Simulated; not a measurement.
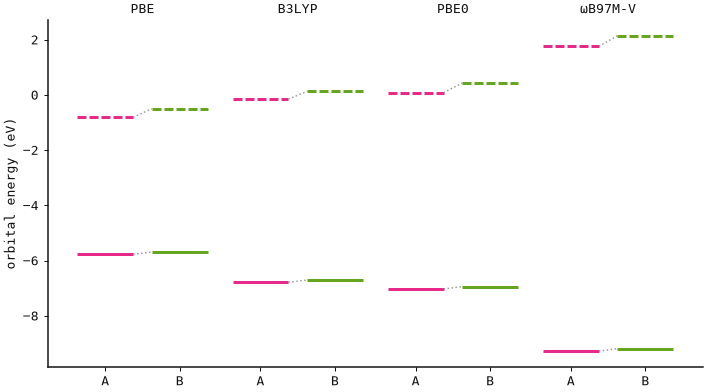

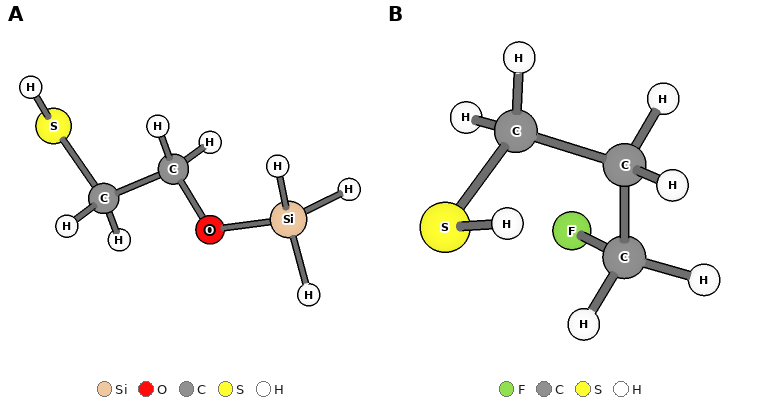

One change: A, C₂H₈OSSi (SMILES [SiH3]OCCS), becomes B, C₃H₇FS (SMILES FCCCS). SiH₃O (bound through O) on C is replaced by CH₂F (bound through C). HOMO (solid) and LUMO (dashed) computed in def2-TZVPP at PBE0-D4/def2-TZVP geometries, both minima by their frequencies, gas phase. Empty levels above zero depend strongly on the basis.

> What does the change do to HOMO and LUMO?

PBE: the HOMO rises by 0.09 eV, the LUMO rises by 0.31 eV, and the separation goes from 4.97 to 5.19 eV. B3LYP: the HOMO rises by 0.08 eV, the LUMO rises by 0.28 eV, and the separation goes from 6.64 to 6.83 eV. PBE0: the HOMO rises by 0.08 eV, the LUMO rises by 0.34 eV, and the separation goes from 7.11 to 7.37 eV. ωB97M-V: the HOMO rises by 0.09 eV, the LUMO rises by 0.38 eV, and the separation goes from 11.04 to 11.33 eV.

> Do the functionals agree on the effect?

They agree on the direction for both levels; the HOMO shift lies between 0.08 and 0.09 eV and the LUMO shift between 0.28 and 0.38 eV, while the separations themselves differ by up to 6.1 eV between functionals.

Note: one conformer of each flexible molecule.
